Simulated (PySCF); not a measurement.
# HF2 (charge −1): geometry relaxation

The run: geometry relaxation of HF2, charge −1. Method and program: PBE0-D3(BJ)/def2-TZVPD geometry optimisation, gas phase (PySCF 2.14.0).

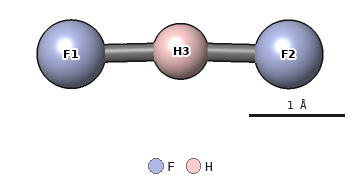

*The structure as given in the input (ball-and-stick view, seen on its broad side; atoms are numbered from 1 in the order of the input).*

**Input**
```
{"job": {"xc": "PBE0", "basis": "def2-TZVPD", "d3": "d3bj", "grid": 3, "kind": "geom", "shake": 0.01}, "charge": -1, "multiplicity": 1, "parts": [{"atoms": "0-0", "charge": -1, "multiplicity": 1}, {"atoms": "1-2", "charge": 0, "multiplicity": 1}]}
F     -0.117959     0.052937    -0.506545
F      0.385159     0.890401    -2.576018
H      0.106163     0.484269    -1.550296
```

The first line tells a small driver script what to run in PySCF; the rest is the geometry in Å.

Run on 1 CPU thread, shared host.

Launched with:
```bash
OMP_NUM_THREADS=1 python <driver script> task.json out
```

**Output**
```
step   0  E = -200.26506248  max force = 0.003304
step   1  E = -200.26516944  max force = 0.000896
step   2  E = -200.26517074  max force = 0.001296
step   3  E = -200.26517839  max force = 0.000081
optimisation converged
```

**Trajectory as extended XYZ (Å, eV, eV/Å), 4 frames, from step=0 to step=3**
```
3
Properties=species:S:1:pos:R:3:forces:R:3 step=0 energy=-5449.48992
F    -0.1180    0.0529   -0.5065   -0.0779   0.0522  -0.0601
F     0.3852    0.8904   -2.5760   -0.0920   0.0287  -0.0019
H     0.1062    0.4843   -1.5503    0.1699  -0.0810   0.0620
3
Properties=species:S:1:pos:R:3:forces:R:3 step=1 energy=-5449.49283
F    -0.1163    0.0522   -0.5010    0.0150  -0.0222   0.0370
F     0.3635    0.8951   -2.5684    0.0311   0.0071  -0.0344
H     0.1310    0.4712   -1.5342   -0.0461   0.0151  -0.0026
3
Properties=species:S:1:pos:R:3:forces:R:3 step=2 energy=-5449.49287
F    -0.1152    0.0500   -0.4972    0.0216   0.0253  -0.0666
F     0.3661    0.8960   -2.5719   -0.0098  -0.0289   0.0667
H     0.1273    0.4724   -1.5345   -0.0118   0.0036  -0.0001
3
Properties=species:S:1:pos:R:3:forces:R:3 step=3 energy=-5449.49308
F    -0.1137    0.0507   -0.4996   -0.0025  -0.0003   0.0022
F     0.3663    0.8947   -2.5694   -0.0017   0.0020  -0.0031
H     0.1256    0.4730   -1.5346    0.0042  -0.0017   0.0009
```

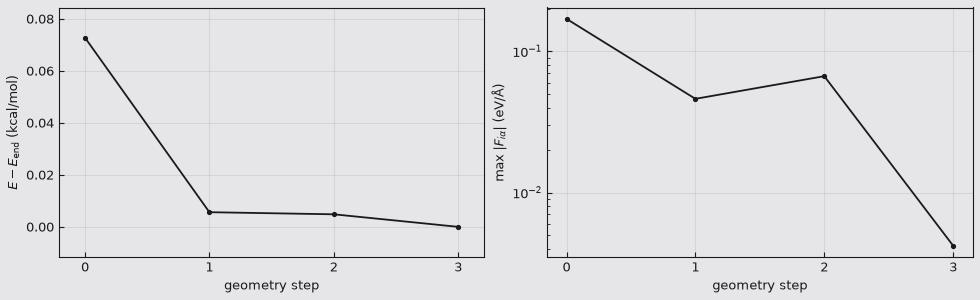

*Progress of the relaxation, step by step (steps are counted from 0).*

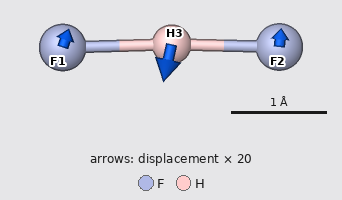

*The starting structure with the displacements as blue arrows, magnified 20 times (ball-and-stick view, seen on its broad side). The two geometries are laid on each other by the best rigid fit.*

The energy falls by 0.07 kcal/mol in 3 geometry steps. The largest force component goes from 0.17 to 0.0042 eV/Å. H3 moves most after the best rigid fit: 0.021 Å. By element the largest moves are H 0.021 Å, F 0.011 Å. Among the contacts that change: F1–H3 1.151 → 1.143 Å, F2–H3 1.138 → 1.143 Å. Among the angles that change: F1–H3–F2 176.9° → 179.9°. (Atoms are counted from 1 in the order of the input.)

**Key numbers**

- outcome: converged
- total energy: −200.265178 hartree
- point group: Dinfh
- wall time: 5.3 s
- peak memory: 0.36 GiB

Hardware used: one thread of Arm Neoverse V1. The machine was shared with other jobs.
